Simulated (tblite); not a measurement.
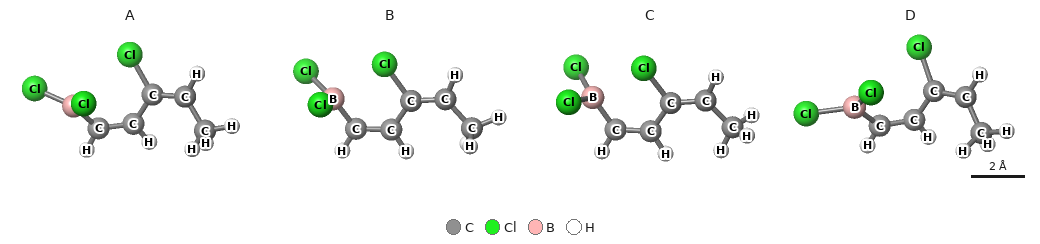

4 geometries from one relaxation of C5H6BCl3, in shuffled order. The picture is a ball-and-stick view, seen from a free direction.

The calculation used tblite 0.8.0, GFN2-xTB geometry optimisation, gas phase. 

Q: Order the frames from highest to lowest energy.

A: D, A, B, C. They are steps 0, 55, 88, 157, at +0.599 eV, +0.147 eV, +0.043 eV relative to the last. The atom that moves furthest after the best rigid fit is a Cl atom (2.43 Å). Largest moves by element: Cl 2.43 Å, H 1.79 Å, C 0.71 Å, B 0.46 Å. Some distances before and after: B–Cl 3.399 → 2.349 Å, B–Cl 1.846 → 1.757 Å, C–H 1.114 → 1.084 Å, C–C 1.474 → 1.446 Å. Bond angles that change, for instance: Cl–C–C 120.0° → 112.2°, C–C–C 121.7° → 129.2°, C–C–H 117.4° → 121.9°. Groups turn about B–C by about 70°, C–C by about 65°, C–C by about 50°. The energy falls by 0.599 eV in 157 geometry steps. The run took 1.6 s on 1 thread of Arm Neoverse V1, with other jobs on the host.
